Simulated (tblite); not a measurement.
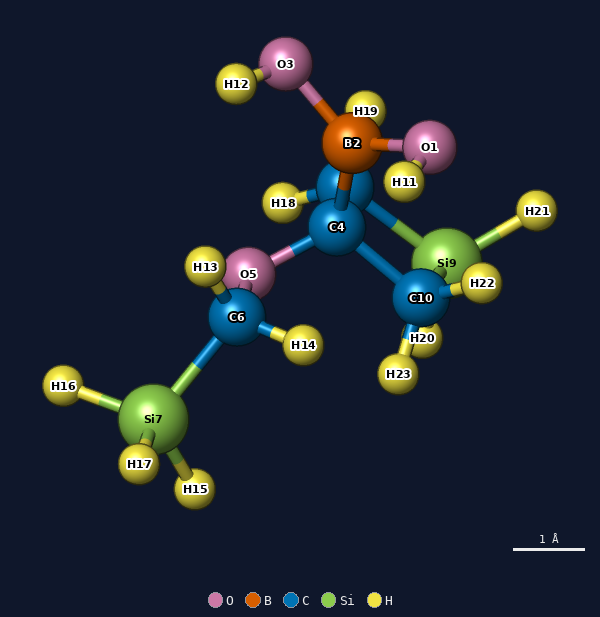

Fig. 1: The input geometry (ball-and-stick view, seen at a tilt; atoms are numbered from 1 in the order of the input).

**Geometry relaxation, with input and output: C4H13BO3Si2 (part 1 of 4)**

System: C4H13BO3Si2, SMILES OB(O)C1(OC[SiH3])C[SiH2]C1.
Method: GFN2-xTB geometry optimisation, gas phase (tblite 0.8.0).

It belongs to a series of runs on one base structure; here: H on C replaced by B(OH)2.

**Input**
```
{"job": {"kind": "relax", "xc": "GFN2-xTB", "basis": "xTB"}, "charge": 0, "multiplicity": 1}
O     -1.369300    -2.243400     1.151100
B     -0.847500    -1.733000    -0.121200
O     -0.509900    -2.682300    -1.177800
C     -0.578700    -0.140300    -0.340600
O      0.785100     0.161000    -0.588000
C      1.643700    -0.229800     0.455500
Si     3.153700     0.875700     0.433600
C     -1.436300     0.384800    -1.493400
Si    -2.349200     1.594800    -0.434000
C     -1.193100     0.775800     0.755600
H     -0.581400    -2.417800     1.708000
H      0.419400    -2.937400    -1.013300
H      1.982800    -1.272500     0.306200
H      1.191700    -0.146800     1.464200
H      2.733700     2.274300     0.659100
H      3.821700     0.760300    -0.853600
H      4.077000     0.463100     1.508100
H     -0.849600     0.896300    -2.278500
H     -2.148200    -0.356300    -1.931100
H     -1.982800     2.994200    -0.716000
H     -3.759900     1.225400    -0.205000
H     -1.744800     0.251400     1.556000
H     -0.463000     1.529500     1.165200
```

The first line tells a small driver script what to run in tblite; the rest is the geometry in Å.

Hardware: 1 CPU thread, shared host.

Run as:
```bash
OMP_NUM_THREADS=1 python <driver script> task.json out
```

**The program's output**
```
step      E/eV     max force
  0    -872.58062    2.525
  1    -872.92422    1.582
  2    -873.07486    0.994
  3    -873.14013    1.079
  4    -873.23336    0.706
  5    -873.27516    0.578
  6    -873.31986    0.607
  7    -873.36132    0.662
  8    -873.40506    0.597
  9    -873.46226    0.748
 10    -873.53349    0.981
 11    -873.63189    1.113
 12    -873.73085    1.102
 13    -873.70555    2.561
 14    -873.83690    1.238
 15    -873.89462    0.522
 16    -873.94250    0.501
 17    -874.04821    0.873
 18    -874.08522    0.478
 19    -874.11563    0.460
 20    -874.16972    0.298
 21    -874.18402    0.307
 22    -874.19903    0.288
 23    -874.21255    0.253
 24    -874.22568    0.226
 25    -874.23603    0.231
 26    -874.24274    0.151
 27    -874.24703    0.122
 28    -874.25026    0.114
 29    -874.25326    0.137
 30    -874.25618    0.119
 31    -874.25909    0.109
 32    -874.26192    0.114
 33    -874.26461    0.107
 34    -874.26717    0.124
 35    -874.26976    0.116
 36    -874.27274    0.141
 37    -874.27688    0.193
 38    -874.28207    0.201
 39    -874.28727    0.177
 40    -874.29078    0.100
 41    -874.29334    0.104
 42    -874.29532    0.105
 43    -874.29768    0.112
 44    -874.29910    0.075
 45    -874.29977    0.049
 46    -874.30024    0.049
 47    -874.30085    0.065
 48    -874.30160    0.079
 49    -874.30229    0.060
 50    -874.30276    0.044
 51    -874.30309    0.044
 52    -874.30341    0.038
 53    -874.30375    0.038
 54    -874.30407    0.039
 55    -874.30436    0.044
 56    -874.30466    0.045
 57    -874.30499    0.041
 58    -874.30536    0.039
 59    -874.30572    0.048
 60    -874.30603    0.048
 61    -874.30630    0.043
 62    -874.30657    0.042
 63    -874.30690    0.041
 64    -874.30731    0.048
 65    -874.30782    0.064
 66    -874.30837    0.064
 67    -874.30891    0.050
 68    -874.30942    0.051
 69    -874.30993    0.058
 70    -874.31041    0.059
 71    -874.31088    0.055
 72    -874.31133    0.045
 73    -874.31179    0.036
 74    -874.31217    0.035
 75    -874.31246    0.032
 76    -874.31267    0.030
 77    -874.31288    0.032
 78    -874.31313    0.030
 79    -874.31340    0.028
 80    -874.31365    0.037
 81    -874.31383    0.032
 82    -874.31396    0.023
 83    -874.31405    0.017
 84    -874.31412    0.015
 85    -874.31418    0.015
 86    -874.31424    0.021
 87    -874.31432    0.025
 88    -874.31441    0.025
 89    -874.31450    0.021
 90    -874.31458    0.021
 91    -874.31464    0.024
 92    -874.31474    0.034
 93    -874.31493    0.042
 94    -874.31527    0.048
 95    -874.31573    0.052
 96    -874.31617    0.046
 97    -874.31649    0.044
 98    -874.31674    0.040
 99    -874.31710    0.052
100    -874.31768    0.066
101    -874.31857    0.100
102    -874.31974    0.105
103    -874.32170    0.078
104    -874.32301    0.127
105    -874.32460    0.128
106    -874.32588    0.119
107    -874.32731    0.095
108    -874.32842    0.058
109    -874.32991    0.096
110    -874.33093    0.065
111    -874.33159    0.096
112    -874.33215    0.052
113    -874.33269    0.051
114    -874.33368    0.047
115    -874.33426    0.055
116    -874.33485    0.047
117    -874.33535    0.054
118    -874.33588    0.047
119    -874.33630    0.043
120    -874.33660    0.057
121    -874.33682    0.032
122    -874.33700    0.026
123    -874.33720    0.037
124    -874.33756    0.047
125    -874.33793    0.041
126    -874.33823    0.030
127    -874.33846    0.022
128    -874.33862    0.030
129    -874.33876    0.030
130    -874.33891    0.023
131    -874.33910    0.026
132    -874.33932    0.031
133    -874.33955    0.032
134    -874.33979    0.037
135    -874.34004    0.030
136    -874.34029    0.029
137    -874.34059    0.045
138    -874.34091    0.045
139    -874.34128    0.038
140    -874.34161    0.038
141    -874.34181    0.032
142    -874.34199    0.029
143    -874.34221    0.033
144    -874.34249    0.040
145    -874.34286    0.052
146    -874.34329    0.050
147    -874.34375    0.066
148    -874.34432    0.062
149    -874.34508    0.070
150    -874.34635    0.093
151    -874.34807    0.090
152    -874.34963    0.094
153    -874.34837    0.319
154    -874.35195    0.067
155    -874.35304    0.058
156    -874.35559    0.094
157    -874.35675    0.091
158    -874.35913    0.114
159    -874.36100    0.089
160    -874.36309    0.101
161    -874.36377    0.144
162    -874.36491    0.058
163    -874.36568    0.086
164    -874.36698    0.119
165    -874.36801    0.098
166    -874.36900    0.075
167    -874.36977    0.059
168    -874.37055    0.063
169    -874.37129    0.077
170    -874.37195    0.059
171    -874.37251    0.058
172    -874.37297    0.102
173    -874.37339    0.077
174    -874.37377    0.083
175    -874.37407    0.037
176    -874.37427    0.036
177    -874.37450    0.025
178    -874.37471    0.032
179    -874.37486    0.026
180    -874.37498    0.029
181    -874.37510    0.022
182    -874.37522    0.027
183    -874.37537    0.030
184    -874.37555    0.037
185    -874.37574    0.031
186    -874.37592    0.034
187    -874.37605    0.024
188    -874.37613    0.022
189    -874.37622    0.025
190    -874.37630    0.018
191    -874.37637    0.016
192    -874.37642    0.016
193    -874.37650    0.018
194    -874.37657    0.019
195    -874.37664    0.017
196    -874.37669    0.016
197    -874.37672    0.009
```

**Trajectory as extended XYZ (Å, eV, eV/Å), 35 of the 198 frames kept, from step=0 to step=197**
```
23
Properties=species:S:1:pos:R:3:forces:R:3 step=0 energy=-872.58062
O    -1.3693   -2.2434    1.1511    1.8840   0.6180  -1.4160
B    -0.8475   -1.7330   -0.1212   -0.0360  -1.5290   0.2120
O    -0.5099   -2.6823   -1.1778    0.5520   1.3070   2.0890
C    -0.5787   -0.1403   -0.3406   -0.7160  -0.3610   0.3650
O     0.7851    0.1610   -0.5880   -0.0080   0.0410   0.2390
C     1.6437   -0.2298    0.4555    0.1720  -0.4580   0.3280
Si    3.1537    0.8757    0.4336    0.5970   0.8960   0.0090
C    -1.4363    0.3848   -1.4934   -0.4560  -0.3450  -2.0660
Si   -2.3492    1.5948   -0.4340   -1.2290   1.1730  -0.0200
C    -1.1931    0.7758    0.7556    0.7090   0.4280   1.6340
H    -0.5814   -2.4178    1.7080   -1.0780   0.0500  -0.3870
H     0.4194   -2.9374   -1.0133   -0.9600   0.0160  -0.4730
H     1.9828   -1.2725    0.3062   -0.3500  -0.0490   0.1800
H     1.1917   -0.1468    1.4642   -0.1820  -0.2160  -0.4740
H     2.7337    2.2743    0.6591    0.0570  -0.2490  -0.0240
H     3.8217    0.7603   -0.8536    0.0590  -0.0130  -0.1160
H     4.0770    0.4631    1.5081   -0.1400  -0.0100  -0.0910
H    -0.8496    0.8963   -2.2785   -0.1150  -0.7950   0.1980
H    -2.1482   -0.3563   -1.9311    1.0530   0.2710   0.0050
H    -1.9828    2.9942   -0.7160   -0.3130  -0.0790   0.0460
H    -3.7599    1.2254   -0.2050    0.1530   0.3060  -0.0870
H    -1.7448    0.2514    1.5560    0.8210   0.1020  -0.1280
H    -0.4630    1.5295    1.1652   -0.4760  -1.1050  -0.0240
23
Properties=species:S:1:pos:R:3:forces:R:3 step=6 energy=-873.31986
O    -1.2724   -2.1844    1.0886    0.0810   0.3710   0.3640
B    -0.7943   -1.6869   -0.0965   -0.0450  -0.5880   0.1430
O    -0.4656   -2.5808   -1.0724    0.3220   0.3290  -0.2580
C    -0.6565   -0.1132   -0.3326    0.2200  -0.0310   0.0160
O     0.7481    0.1501   -0.5572    0.1970   0.2360  -0.2230
C     1.6532   -0.2466    0.4594   -0.2170  -0.0750  -0.0050
Si    3.1782    0.9130    0.4150   -0.2410  -0.1130  -0.0200
C    -1.4697    0.4029   -1.5448    0.1040  -0.1070  -0.1660
Si   -2.3888    1.6372   -0.4358   -0.0400  -0.0120  -0.0680
C    -1.2193    0.7939    0.7889    0.1510   0.0630   0.2340
H    -0.6522   -2.4674    1.7503   -0.1040  -0.2920   0.0340
H     0.3864   -3.0018   -1.0865   -0.1490  -0.2030  -0.0230
H     1.9419   -1.3064    0.3350   -0.0330   0.0690  -0.0540
H     1.1591   -0.1834    1.4343    0.0290   0.0220   0.1270
H     2.7322    2.2886    0.6623    0.0460  -0.0970  -0.0440
H     3.8412    0.7662   -0.8800   -0.0090   0.0510   0.0350
H     4.0684    0.4651    1.5018   -0.0470   0.0460  -0.0910
H    -0.8145    0.8001   -2.3157    0.0520   0.0590   0.0600
H    -2.0529   -0.3965   -2.0026    0.0330   0.0720   0.0480
H    -2.0491    3.0345   -0.7140   -0.1810   0.0360   0.0280
H    -3.7917    1.2878   -0.2131   -0.0520   0.1770  -0.0350
H    -1.6478    0.2284    1.6126   -0.0980  -0.0520  -0.0350
H    -0.4387    1.4264    1.2130   -0.0190   0.0380  -0.0670
23
Properties=species:S:1:pos:R:3:forces:R:3 step=12 energy=-873.73085
O    -1.1009   -1.9889    1.2333    0.5360  -0.7800   0.2650
B    -0.7299   -1.7156   -0.0357    0.3860   1.0100  -0.1580
O    -0.2345   -2.3696   -1.0978    0.4630  -0.9770   0.2110
C    -0.6460   -0.1296   -0.3356    0.0730   0.6310   0.0980
O     0.7419    0.1994   -0.5534   -0.1190  -0.2060   0.0130
C     1.6109   -0.2538    0.4598   -0.0340  -0.1110   0.0280
Si    3.1156    0.8851    0.3858    0.1690  -0.0310  -0.0040
C    -1.4322    0.3943   -1.5590   -0.0490  -0.0500  -0.0540
Si   -2.3823    1.6279   -0.4495   -0.0180   0.0710   0.0550
C    -1.2010    0.7855    0.7947   -0.1950   0.1350   0.0390
H    -0.7780   -2.7179    1.7807   -0.3260  -0.0580  -0.5640
H     0.2518   -3.2074   -1.1248   -0.6170   0.1450   0.2740
H     1.8693   -1.3140    0.3090    0.0220   0.0020  -0.0310
H     1.1277   -0.1975    1.4454    0.0280   0.0290  -0.0430
H     2.7378    2.2556    0.6369   -0.2080   0.3480   0.0260
H     3.8307    0.7950   -0.8725    0.0080  -0.0670  -0.2540
H     4.0289    0.4856    1.4440    0.2040  -0.1480   0.2530
H    -0.7476    0.7848   -2.3175   -0.1240   0.1020   0.2550
H    -1.9869   -0.4108   -2.0392   -0.1190   0.1080   0.0390
H    -2.2067    3.0674   -0.6963    0.1160  -0.0850  -0.0190
H    -3.8314    1.4352   -0.2457    0.1610  -0.1450  -0.0330
H    -1.6293    0.2033    1.6133   -0.0890   0.1540  -0.1480
H    -0.4127    1.4129    1.2342   -0.2660  -0.0780  -0.2500
23
Properties=species:S:1:pos:R:3:forces:R:3 step=17 energy=-874.04821
O    -0.9192   -2.0042    1.2535   -0.1040  -0.7860   0.2150
B    -0.6248   -1.6527   -0.0215    0.0830  -0.1830   0.2010
O    -0.1204   -2.3860   -1.0304   -0.0750  -0.8210  -0.0660
C    -0.6203   -0.0794   -0.3255   -0.0300  -0.2330  -0.0840
O     0.7598    0.2200   -0.5581    0.0460   0.3670   0.1560
C     1.6162   -0.2560    0.4637    0.2340   0.2040  -0.0840
Si    3.1329    0.8886    0.3930    0.0960   0.0710   0.0030
C    -1.4374    0.4056   -1.5436    0.0060   0.1080   0.0780
Si   -2.3856    1.6370   -0.4570   -0.1100   0.1190  -0.1120
C    -1.2281    0.8195    0.7806    0.0360  -0.1180  -0.0650
H    -0.8594   -2.9014    1.6354    0.0490   0.5910  -0.6400
H     0.0804   -3.3370   -1.0075   -0.2610   0.5710   0.2920
H     1.8589   -1.3126    0.2816    0.0400   0.0420   0.1180
H     1.1294   -0.1861    1.4471    0.0430  -0.0780  -0.1240
H     2.6976    2.2777    0.6227    0.0500  -0.1920  -0.0180
H     3.8077    0.7865   -0.9091   -0.0960  -0.0040   0.1410
H     4.0530    0.4611    1.4687   -0.0630   0.0730  -0.1240
H    -0.7573    0.8516   -2.2587   -0.0250  -0.0590  -0.2270
H    -2.0207   -0.3789   -2.0132    0.1240  -0.0500  -0.1320
H    -2.2095    3.0528   -0.6980    0.1510   0.3580  -0.1080
H    -3.8045    1.4258   -0.2639   -0.3710  -0.1920   0.0370
H    -1.6904    0.2339    1.5642    0.0590   0.0250   0.2180
H    -0.4629    1.4611    1.1864    0.1180   0.1880   0.3240
23
Properties=species:S:1:pos:R:3:forces:R:3 step=23 energy=-874.21255
O    -0.9097   -2.0613    1.2364   -0.0390   0.0110  -0.0640
B    -0.5909   -1.6544   -0.0176   -0.2020   0.0340   0.0210
O    -0.1630   -2.4623   -1.0113   -0.0520   0.0490  -0.0270
C    -0.6036   -0.0651   -0.3187   -0.0490   0.0130  -0.0460
O     0.7686    0.2960   -0.5280    0.0460   0.0160  -0.0930
C     1.6443   -0.2218    0.4541   -0.0450   0.0370   0.0480
Si    3.1625    0.9031    0.3995   -0.0700  -0.0090  -0.0320
C    -1.4362    0.4224   -1.5387    0.0230   0.0430   0.0430
Si   -2.4117    1.6674   -0.4610    0.0920  -0.1030  -0.0590
C    -1.2369    0.8368    0.7832   -0.0390  -0.0020   0.0200
H    -0.8429   -2.9882    1.4690    0.0210  -0.0650  -0.0990
H    -0.0114   -3.3948   -0.8553   -0.0960  -0.0390   0.1160
H     1.8802   -1.2816    0.2829    0.0000   0.0230  -0.1840
H     1.1558   -0.1878    1.4294    0.0010   0.0620   0.2270
H     2.6942    2.2657    0.6227    0.0470   0.0990   0.0350
H     3.7919    0.7786   -0.9082    0.0850   0.0170  -0.0620
H     4.0691    0.4677    1.4656    0.0870   0.0290   0.0160
H    -0.7810    0.8581   -2.2883    0.0560   0.0040   0.0170
H    -2.0002   -0.3698   -2.0258    0.0400  -0.0490   0.0710
H    -2.1608    3.0992   -0.7262   -0.1140  -0.2240   0.0290
H    -3.8447    1.3625   -0.2672    0.1940   0.0980  -0.0600
H    -1.6872    0.2659    1.5869   -0.0530  -0.0940   0.0650
H    -0.4912    1.4906    1.2266    0.0650   0.0520   0.0170
23
Properties=species:S:1:pos:R:3:forces:R:3 step=29 energy=-874.25326
O    -0.9346   -2.0853    1.2194   -0.0160   0.0000  -0.0090
B    -0.6198   -1.6470   -0.0249   -0.0270  -0.0110   0.0020
O    -0.2048   -2.4814   -1.0060   -0.0120   0.0240   0.0040
C    -0.6029   -0.0583   -0.3152    0.0750   0.0040   0.0960
O     0.7649    0.3155   -0.5154    0.0250   0.0380   0.0190
C     1.6448   -0.2019    0.4647    0.0090   0.0040  -0.0370
Si    3.1715    0.9177    0.3941   -0.0210  -0.0040   0.0010
C    -1.4224    0.4246   -1.5425    0.0660  -0.0790   0.0540
Si   -2.3971    1.6491   -0.4665   -0.0220   0.0210   0.0890
C    -1.2371    0.8334    0.8003   -0.0410   0.0030  -0.0330
H    -0.8330   -3.0247    1.3858   -0.0610   0.0020   0.0140
H    -0.0775   -3.4048   -0.7775   -0.0840   0.0030  -0.0400
H     1.8785   -1.2533    0.2432    0.0090   0.0070   0.0510
H     1.1733   -0.1781    1.4566    0.0430  -0.0110  -0.0580
H     2.7167    2.2850    0.6321    0.0500   0.0530  -0.0010
H     3.8082    0.7846   -0.9135    0.0200   0.0320  -0.0050
H     4.0923    0.4865    1.4544    0.0330   0.0240  -0.0180
H    -0.7668    0.8574   -2.2941    0.0350  -0.0270   0.0430
H    -1.9775   -0.3832   -2.0115    0.0040  -0.0110  -0.0180
H    -2.1766    3.0711   -0.7330   -0.0140   0.0200  -0.0120
H    -3.8226    1.3663   -0.2864   -0.0360  -0.0060  -0.0240
H    -1.6896    0.2543    1.6039    0.0370   0.0200  -0.0680
H    -0.4926    1.4995    1.2422   -0.0710  -0.1070  -0.0490
```

Run time: the GFN2-xTB geometry optimisation behind this (23 atoms in its input) took 3.8 s of wall time on one thread of Arm Neoverse N1, with a peak memory of 0.18 GiB. The machine was shared, so the time is rough.
